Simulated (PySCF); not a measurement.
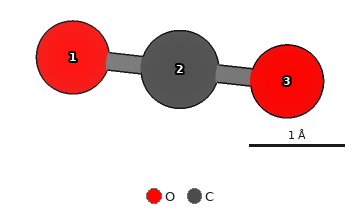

Figure 1. The structure (ball-and-stick view, seen at a tilt; atoms are numbered from 1 in the order of the input).

## Single-point calculation, with input and output: CO2

CO2, multiplicity 3, computed with PBE/STO-3G, UKS (PySCF 2.14.0).

The geometry is that of the parent species in another charge or spin state. The geometry comes from this level: PBE0-D4/def2-TZVP.

**The input (run.py)**
```python
from pyscf import gto, dft

molecule = gto.M(
    atom='''
O      0.702260    -2.063392     0.166731
C      0.000227     0.000094     0.000132
O     -0.702506     2.063297    -0.166844
''',
    charge=0,
    basis='sto-3g',
    unit='bohr',
    spin=2,
    verbose=3,
    max_memory=1860,
)

mf = dft.UKS(molecule)
mf.xc = 'pbe'
mf.grids.level = 5
mf.conv_tol = 1e-10
mf.kernel()
if not mf.converged:
    mf = mf.newton().run(mf.mo_coeff, mf.mo_occ)

e_tot = mf.e_tot
print(f'total energy: {e_tot:.8f} hartree')
```

Machine: 1 thread of Arm Neoverse V2, 24 GiB of memory available, shared host.

Launched with:
```bash
OMP_NUM_THREADS=1 python run.py
```

**Output**
```
WARN: HOMO 0.0627656370865437 >= LUMO -0.328049324854848

WARN: HOMO 0.0651733067369479 >= LUMO -0.117492924282852

WARN: HOMO 0.0863781046078703 >= LUMO -0.159469859613714

WARN: HOMO 0.0873386197960913 >= LUMO -0.159495301837405

WARN: HOMO 0.087315151652843 >= LUMO -0.159621702042611

WARN: HOMO 0.0873253957691676 >= LUMO -0.159616368056492

WARN: HOMO 0.0873350803029316 >= LUMO -0.159608701237057

WARN: HOMO 0.0873412784104144 >= LUMO -0.159600483682418

WARN: HOMO 0.0873406662236962 >= LUMO -0.159600757095462

WARN: HOMO 0.0873406812435885 >= LUMO -0.159600801182576

converged SCF energy = -185.520910335393  <S^2> = 2.0005685  2S+1 = 3.000379
total energy: -185.52091034 hartree
```

**Summary**

| quantity | value |
| --- | --- |
| outcome | converged |
| total energy | −185.520910 hartree |
| basis functions | 15 |
| ⟨S²⟩ | 2.001 |
| dipole moment | 0.00 D |
| wall time | 2.1 s |
| peak memory | 0.18 GiB |
